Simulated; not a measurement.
**CCl2 (dichloromethylene): B3LYP/6-31G(d) (Cartesian functions)**

What is the electronic atomisation energy of CCl2 (dichloromethylene) at B3LYP/6-31G* (Cartesian functions)? 

Program for the calculation: unnamed code.

## (1) Starting point

CCl2 has 3 atoms, charge 0, and is taken as a singlet. As SMILES, `Cl[C]Cl`. The shape is that of a PBE0-D4/def2-TZVP optimisation.

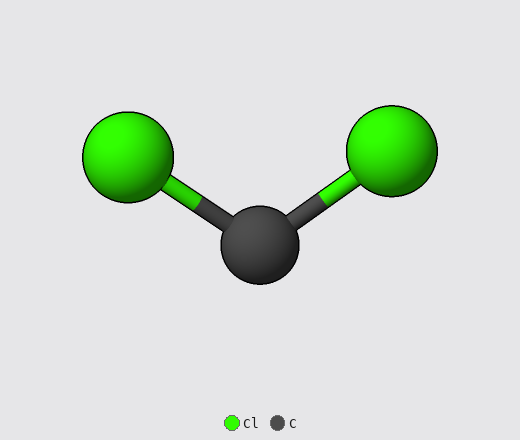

Viewed from a chosen angle; chlorine green, carbon dark grey.

## (2) A single-point energy at B3LYP/6-31G(d) (Cartesian functions)

The input, run.yaml:

```yaml
crystal:
  periodic: [false, false, false]
  atoms:
    - {symbol: Cl, position_ang: [1.236700, -0.329300, 0.644300]}
    - {symbol: C, position_ang: [-0.231600, -0.585100, -0.189800]}
    - {symbol: Cl, position_ang: [-1.005100, 0.914500, -0.454500]}
basis:
  gaussian: {orbitals: "6-31G*"}
hamiltonian: {xc: {name: B3LYP}}
accuracy: high
output: {orbitals: {seedname: orbitals}}
```

Started as:

```console
$ dft run run.yaml --threads 1 --pin off --max-ram 2610MiB --events-out events.jsonl --progress --plain --runs-dir runs
```

Output:

```text
Warning: RAYON_NUM_THREADS=1 ignored (pool sized by the plan → 1); use --threads N
Functional definition: B3LYP
  name "B3LYP"
  parameter a0 = 0.2
  parameter ax = 0.72
  parameter ac = 0.81
  exchange = (1 - a0 - ax)*slater_x + ax*b88_x + a0*exact_x
  correlation = (1 - ac)*vwn_rpa_c + ac*lyp_c
1031 factors; integrals over basis functions are off by at most 4.0e-9 eV
mean field evaluation 1: about -26078.6048 eV, gradient 1.0e1 eV
mean field evaluation 2: about -26078.6509 eV, gradient 8.9e0 eV
mean field evaluation 4: about -26078.8660 eV, gradient 2.9e-1 eV
mean field evaluation 8: about -26078.8879 eV, gradient 1.9e-2 eV
mean field evaluation 16: about -26078.8879 eV, gradient 1.1e-6 eV
mean field -26078.88793447 eV, -958.3814546867 hartree, gradient 5.9e-8 eV, S^2 0.000000; 0 other end points of the search recorded, 0 dependent functions left out
reference -26078.88796478 eV, -958.3814558007 hartree; 20, 20 occupied and 33, 33 virtual orbitals, 1031 factors
Total energy: -26078.88796478 eV, -958.3814558007 hartree
```

It took 1.5 s on 1 thread of Intel Xeon 6975P-C (Granite Rapids), shared host; peak memory 0.14 GiB.

## (3) The C atom

The input, input.yaml:

```yaml
crystal:
  periodic: [false, false, false]
  atoms:
    - {symbol: C, position_ang: [0.000000, 0.000000, 0.000000]}
basis:
  gaussian: {orbitals: "6-31G*"}
total_charge: 0
magnetization: {spin_polarized: true, initial_magnetization: 2}
hamiltonian: {xc: {name: B3LYP}}
accuracy: high
```

Run the same way, it converges to -37.84628 Eh (log not shown).

## (4) The Cl atom

The input, job.yaml:

```yaml
crystal:
  periodic: [false, false, false]
  atoms:
    - {symbol: Cl, position_ang: [0.000000, 0.000000, 0.000000]}
basis:
  gaussian:
    orbitals: "6-31G*"
accuracy: high
magnetization:
  spin_polarized: true
  initial_magnetization: 1
hamiltonian:
  xc: {name: B3LYP}
```

Run the same way, it converges to -460.13624 Eh (log not shown).

## (5) What came out

Level: B3LYP/6-31G* (Cartesian functions).

| quantity | value |
| --- | --- |
| molecule: total energy | -958.38146 Eh |
| molecule: HOMO energy | -7.07 eV |
| molecule: LUMO energy | -3.32 eV |
| molecule: HOMO–LUMO gap | 3.75 eV |
| C atom: total energy | -37.84628 Eh |
| C atom: ⟨S²⟩ | 2.002 |
| Cl atom: total energy | -460.13624 Eh |
| Cl atom: ⟨S²⟩ | 0.752 |
| electronic atomisation energy | 7.148 eV |

What this shows: Taking the molecule apart into free atoms costs 7.15 eV (165 kcal/mol), before zero-point energy and without spin-orbit coupling.
